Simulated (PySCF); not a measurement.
# C6H15O2P: vibronic structure

Wanted: vibronic structure for C6H15O2P (`CCC(C)(C)[P@@](C)(=O)O`).

Computed with PySCF 2.14.0 and routines of our own; the level stands in each step. Atoms count from 0.

## (1) The system as given

24 atoms, charge 0, multiplicity 1; geometry from: GFN2-xTB.

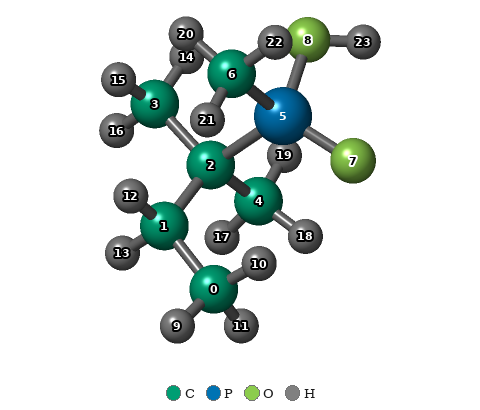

The starting geometry (carbon teal, phosphorus blue, oxygen green, hydrogen grey).

## (2) Vibronic structure: TDDFT HF/6-31G*

The job: settings as JSON, then the geometry in Å.

```
{"job": {"kind": "vib", "xc": "HF", "basis": "6-31G*", "tda": false}, "charge": 0, "multiplicity": 1}
C      1.836334     0.118628    -1.457476
C      1.249479     0.825125    -0.242324
C      0.288754    -0.028613     0.589023
C     -0.258273     0.808557     1.741303
C      0.951418    -1.293226     1.122265
P     -1.130863    -0.620978    -0.462234
C     -1.961187     0.832434    -1.212264
O     -0.851804    -1.710761    -1.408378
O     -2.212850    -1.118134     0.636126
H      2.412505     0.822678    -2.054947
H      1.046816    -0.297701    -2.076001
H      2.496778    -0.690036    -1.157405
H      0.717160     1.720696    -0.575482
H      2.063296     1.157748     0.409846
H     -1.022920     0.260448     2.286085
H     -0.694431     1.735387     1.374899
H      0.546266     1.060676     2.431186
H      1.873508    -1.055245     1.650455
H      1.175638    -1.972960     0.303335
H      0.278621    -1.802485     1.811516
H     -2.290762     1.536485    -0.456473
H     -1.291458     1.316252    -1.916368
H     -2.823361     0.447102    -1.752885
H     -2.410401    -2.032313     0.423752
```

Level: TDDFT HF/6-31G* vertical-gradient vibronic structure (displaced harmonic oscillators, Condon), gas phase.

The run is started by

```
$ OMP_NUM_THREADS=1 python excited_run.py task.json out
```

One launch serves the whole session: the jobs run in the order shown.

Log:

```text
final grid: 84936 points
cycle   1  E = -726.2415706393  dE =  2.033e+00  |g| = 8.848e-01  |ddm| = 4.156e+00
cycle   2  E = -726.3715188087  dE = -1.299e-01  |g| = 5.795e-01  |ddm| = 1.283e+00
cycle   3  E = -726.4368947387  dE = -6.538e-02  |g| = 9.664e-02  |ddm| = 5.309e-01
cycle   4  E = -726.4394998195  dE = -2.605e-03  |g| = 2.672e-02  |ddm| = 1.325e-01
cycle   5  E = -726.4396506903  dE = -1.509e-04  |g| = 5.956e-03  |ddm| = 2.673e-02
cycle   6  E = -726.4396596135  dE = -8.923e-06  |g| = 9.673e-04  |ddm| = 7.268e-03
cycle   7  E = -726.4396600626  dE = -4.490e-07  |g| = 2.735e-04  |ddm| = 2.112e-03
cycle   8  E = -726.4396600934  dE = -3.083e-08  |g| = 9.409e-05  |ddm| = 4.556e-04
cycle   9  E = -726.4396600975  dE = -4.081e-09  |g| = 2.373e-05  |ddm| = 1.819e-04
cycle  10  E = -726.4396600978  dE = -3.224e-10  |g| = 7.544e-06  |ddm| = 5.685e-05
converged SCF energy = -726.4396600978

Singlet excitations (eV, f): 9.639 (0.0564)  10.253 (0.0051)  10.538 (0.0485)  10.809 (0.1987)  11.004 (0.0513)  11.233 (0.0176)

State S1  9.6394 eV  f = 0.05637  H->L+1 0.53, H->L+3 0.15
  relaxed dipole 1.397 D, largest gradient of the excitation energy 0.1274 Eh/bohr
  mode    cm-1        S   lambda/meV  Raman
   16    404.9    5.5681     279.5   0.638
   14    315.9    6.2134     243.3   0.433
   24    839.5    1.9008     197.8   0.937
   17    419.5    2.7997     145.6   0.344
   36   1252.3    0.9118     141.6   1.000
    3    150.3    6.8394     127.4   0.108
   13    299.2    3.3108     122.8   0.207
   15    370.8    2.1579      99.2   0.207
   18    483.5    1.4065      84.3   0.230
   19    597.3    1.0081      74.7   0.251
   20    741.0    0.7054      64.8   0.271
   35   1238.2    0.3796      58.3   0.407
  reorganisation energy 1.9536 eV, total S 40.978, 0-0 7.6858 eV

State S4  10.8091 eV  f = 0.19867  H->L 0.44, H->L+2 0.10
  relaxed dipole 4.028 D, largest gradient of the excitation energy 0.0963 Eh/bohr
  mode    cm-1        S   lambda/meV  Raman
   66   3578.9    0.6651     295.1   1.000
   19    597.3    3.6904     273.3   0.155
    6    197.7    3.5381      86.7   0.016
   26    906.5    0.6335      71.2   0.061
    5    178.9    2.5414      56.4   0.010
    2     87.3    4.6028      49.8   0.004
   33   1193.2    0.2732      40.4   0.046
   38   1310.3    0.2291      37.2   0.046
   11    274.7    1.0665      36.3   0.009
   23    837.9    0.2843      29.5   0.023
   37   1281.8    0.1795      28.5   0.035
   34   1202.0    0.1727      25.7   0.029
  reorganisation energy 1.1698 eV, total S 20.736, 0-0 9.6393 eV
  absorption maximum 10.660 eV, width 1.063 eV

State S5  11.0038 eV  f = 0.05128  H-1->L+1 0.39, H-1->L 0.20
  relaxed dipole 3.511 D, largest gradient of the excitation energy 0.0814 Eh/bohr
  mode    cm-1        S   lambda/meV  Raman
   36   1252.3    1.2085     187.6   0.699
   66   3578.9    0.2117      93.9   1.000
   16    404.9    1.3499      67.8   0.082
   19    597.3    0.8493      62.9   0.112
   35   1238.2    0.3543      54.4   0.200
   18    483.5    0.4689      28.1   0.040
   21    780.2    0.2891      28.0   0.065
   20    741.0    0.2091      19.2   0.042
   37   1281.8    0.1153      18.3   0.070
   26    906.5    0.1294      14.5   0.039
   34   1202.0    0.0948      14.1   0.051
   13    299.2    0.3143      11.7   0.010
  reorganisation energy 0.6810 eV, total S 7.164, 0-0 10.3228 eV
  absorption maximum 10.881 eV, width 0.740 eV

State T1  8.9593 eV  f = 0.00000  H->L+1 0.39, H->L+3 0.22
  relaxed dipole 1.686 D, largest gradient of the excitation energy 0.1320 Eh/bohr
  mode    cm-1        S   lambda/meV  Raman
   13    299.2   10.9553     406.4   0.718
   14    315.9   10.3157     404.0   0.754
   16    404.9    5.7174     287.0   0.686
   19    597.3    3.0369     224.9   0.793
   24    839.5    1.9379     201.7   1.000
   18    483.5    3.3306     199.6   0.570
    9    249.6    6.0659     187.7   0.277
   17    419.5    2.6668     138.7   0.344
    4    171.0    5.9341     125.8   0.127
   36   1252.3    0.6986     108.5   0.802
   33   1193.2    0.6958     102.9   0.725
    3    150.3    4.2022      78.3   0.070
  reorganisation energy 2.8335 eV, total S 62.826, 0-0 6.1258 eV
```

Wall time 51 s (1 thread of Arm Neoverse V1, shared host); peak memory 0.79 GiB.

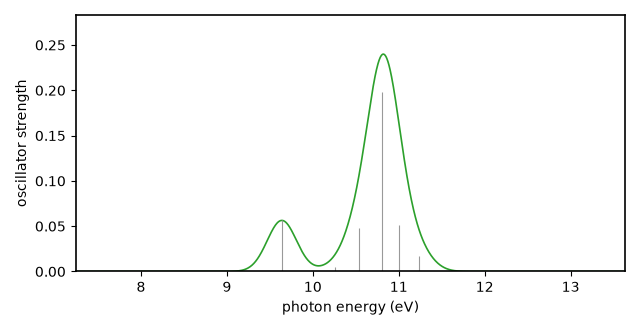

Absorption lines of the singlets. Lines are broadened to a width of 0.40 eV (Gaussian).

The fields below are evaluated on a grid from the run's orbitals.

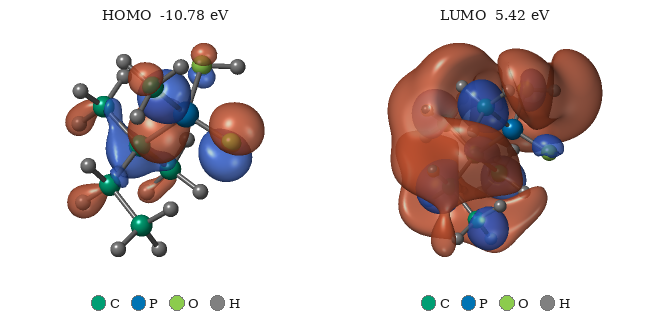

Frontier orbitals at HF/6-31G*; each surface holds 70 % of the orbital's density, blue and red mark the sign.

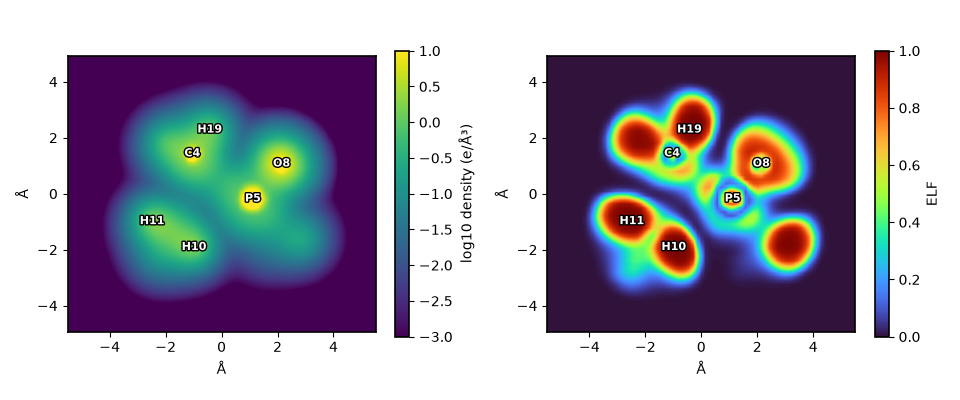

Density (left) and ELF (right) in a plane through or near 6 of the atoms.

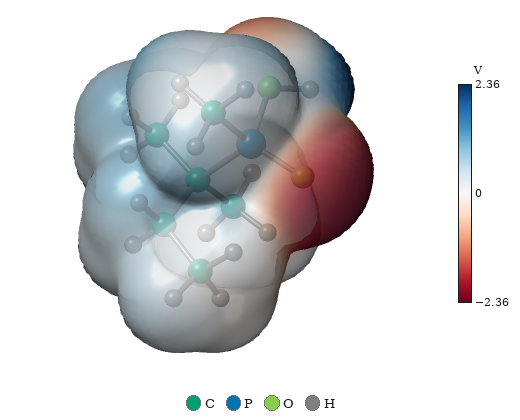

Electrostatic potential on the surface of density 0.002 e/bohr³; red is low, blue high. It runs from -2.36 V near O7 to 2.26 V near H23.

## (3) Vibronic structure: TDDFT B3LYP/pcseg-0

The job, as its differences from that of step 2:

```diff
@@ -1,2 +1,2 @@
-{"job": {"kind": "vib", "xc": "HF", "basis": "6-31G*", "tda": false}, "charge": 0, "multiplicity": 1}
+{"job": {"kind": "vib", "xc": "B3LYP", "basis": "pcseg-0", "tda": false, "fwhm_ev": 0.02, "grid": 2, "scf": {"max_cycle": 64}, "maxiter": 30, "td_tol": 0.03}, "charge": 0, "multiplicity": 1}
 C      1.836334     0.118628    -1.457476
```

Method: TDDFT B3LYP/pcseg-0 vertical-gradient vibronic structure (displaced harmonic oscillators, Condon), gas phase.

Log:

```text
final grid: 182176 points
cycle   1  E = -727.8020678064  dE =  1.224e+00  |g| = 1.076e+00  |ddm| = 5.019e+00
cycle   2  E = -727.1479322501  dE =  6.541e-01  |g| = 2.081e+00  |ddm| = 7.093e+00
cycle   3  E = -727.9977172491  dE = -8.498e-01  |g| = 4.439e-01  |ddm| = 5.646e+00
cycle   4  E = -728.0381947601  dE = -4.048e-02  |g| = 8.262e-02  |ddm| = 7.084e-01
cycle   5  E = -728.0390039894  dE = -8.092e-04  |g| = 3.719e-02  |ddm| = 1.251e-01
cycle   6  E = -728.0393167911  dE = -3.128e-04  |g| = 6.319e-03  |ddm| = 4.968e-02
cycle   7  E = -728.0393259293  dE = -9.138e-06  |g| = 1.157e-03  |ddm| = 1.458e-02
cycle   8  E = -728.0393262447  dE = -3.155e-07  |g| = 3.313e-04  |ddm| = 2.147e-03
cycle   9  E = -728.0393262722  dE = -2.743e-08  |g| = 6.076e-05  |ddm| = 6.267e-04
cycle  10  E = -728.0393262730  dE = -8.215e-10  |g| = 2.496e-05  |ddm| = 1.159e-04
converged SCF energy = -728.0393262730

Singlet excitations (eV, f): 7.420 (0.0253)  7.639 (0.0220)  7.903 (0.0427)  8.331 (0.1306)  8.414 (0.0427)  8.576 (0.0040)

State S1  7.4199 eV  f = 0.02533  H->L 0.87, H->L+1 0.11
  relaxed dipole 3.817 D, largest gradient of the excitation energy 0.0888 Eh/bohr
  mode    cm-1        S   lambda/meV  Raman
   66   3578.9    0.3138     139.3   1.000
   14    315.9    2.4973      97.8   0.062
   26    906.5    0.8596      96.6   0.176
   36   1252.3    0.5126      79.6   0.200
   13    299.2    1.7943      66.6   0.040
   35   1238.2    0.3915      60.1   0.149
   12    285.4    1.6505      58.4   0.033
   19    597.3    0.7406      54.8   0.066
   18    483.5    0.8233      49.4   0.048
    6    197.7    1.8622      45.6   0.018
   24    839.5    0.3872      40.3   0.068
   34   1202.0    0.2456      36.6   0.088
  reorganisation energy 1.0952 eV, total S 18.353, 0-0 6.3247 eV
  absorption maximum 7.308 eV, width 0.886 eV

State S4  8.3310 eV  f = 0.13061  H->L+2 0.51, H-1->L+1 0.22, H->L+1 0.11
  relaxed dipole 3.132 D, largest gradient of the excitation energy 0.0901 Eh/bohr
  mode    cm-1        S   lambda/meV  Raman
   36   1252.3    0.7004     108.8   1.000
   11    274.7    2.2854      77.8   0.157
   26    906.5    0.6634      74.6   0.496
   35   1238.2    0.4252      65.3   0.593
   33   1193.2    0.4082      60.4   0.529
   14    315.9    1.1559      45.3   0.105
   19    597.3    0.5765      42.7   0.187
   34   1202.0    0.2600      38.8   0.342
   16    404.9    0.6049      30.4   0.090
   66   3578.9    0.0679      30.1   0.791
   23    837.9    0.2586      26.9   0.165
    2     87.3    1.9276      20.9   0.013
  reorganisation energy 0.7418 eV, total S 11.937, 0-0 7.5892 eV
  absorption maximum 8.251 eV, width 0.700 eV

State S5  8.4143 eV  f = 0.04274  H-1->L+1 0.42, H->L+2 0.36, H->L+3 0.10
  relaxed dipole 2.096 D, largest gradient of the excitation energy 0.1199 Eh/bohr
  mode    cm-1        S   lambda/meV  Raman
   36   1252.3    1.2523     194.4   1.000
   26    906.5    1.2864     144.6   0.538
   35   1238.2    0.3619      55.6   0.283
   11    274.7    1.5236      51.9   0.059
   16    404.9    1.0253      51.5   0.086
   23    837.9    0.2323      24.1   0.083
   17    419.5    0.4497      23.4   0.040
   66   3578.9    0.0519      23.0   0.339
   34   1202.0    0.1503      22.4   0.111
   20    741.0    0.2096      19.3   0.059
   38   1310.3    0.1131      18.4   0.099
   33   1193.2    0.0845      12.5   0.061
  reorganisation energy 0.7685 eV, total S 9.553, 0-0 7.6458 eV
  absorption maximum 8.340 eV, width 0.736 eV

State T1  7.1985 eV  f = 0.00000  H->L 0.84
  relaxed dipole 2.443 D, largest gradient of the excitation energy 0.0636 Eh/bohr
  mode    cm-1        S   lambda/meV  Raman
   19    597.3    2.7314     202.3   0.869
   33   1193.2    0.3684      54.5   0.468
   34   1202.0    0.2746      40.9   0.354
   35   1238.2    0.2656      40.8   0.363
   36   1252.3    0.2511      39.0   0.351
   66   3578.9    0.0875      38.8   1.000
   25    865.7    0.3064      32.9   0.205
    6    197.7    0.8179      20.0   0.029
   11    274.7    0.5531      18.8   0.037
   10    257.5    0.3188      10.2   0.019
   21    780.2    0.0991       9.6   0.054
   26    906.5    0.0836       9.4   0.061
  reorganisation energy 0.5948 eV, total S 7.981, 0-0 6.6038 eV
  absorption maximum 7.114 eV, width 0.618 eV
```

Run time: 66 s. Hardware: 1 thread of Arm Neoverse V1, shared host; peak memory 1 GiB.

These settings were drawn to be risky (B3LYP/pcseg-0; fwhm ev 0.02; grid 2; xc B3LYP; basis pcseg-0; grid 2; maxiter 30; td tol 0.03; scf {'max cycle': 64}); the run ended normally, but its values are left out of the summary.

## (4) What came out

| quantity | value |
| --- | --- |
| S1: vertical, reorganisation, 0-0, total S (step 2, TDDFT HF/6-31G*, modes from GFN2-xTB) | 9.64, 1.95, 7.69 eV; 41.0 |
| S4: vertical, reorganisation, 0-0, total S (step 2, TDDFT HF/6-31G*, modes from GFN2-xTB) | 10.81, 1.17, 9.64 eV; 20.7 |
| S5: vertical, reorganisation, 0-0, total S (step 2, TDDFT HF/6-31G*, modes from GFN2-xTB) | 11.00, 0.68, 10.32 eV; 7.2 |
| surface potential, least and greatest | -2.36 V and 2.26 V |

**Reading.** In step 2 the harmonic model is doubtful. Where the total S runs above about 15, the geometry moves far on excitation and the harmonic model is stretched, so its 0-0 value is in doubt. The vibronic model keeps the ground-state modes (from xTB) and shifts them along the gradient alone, so it can miss much of the relaxation that a full optimisation finds.
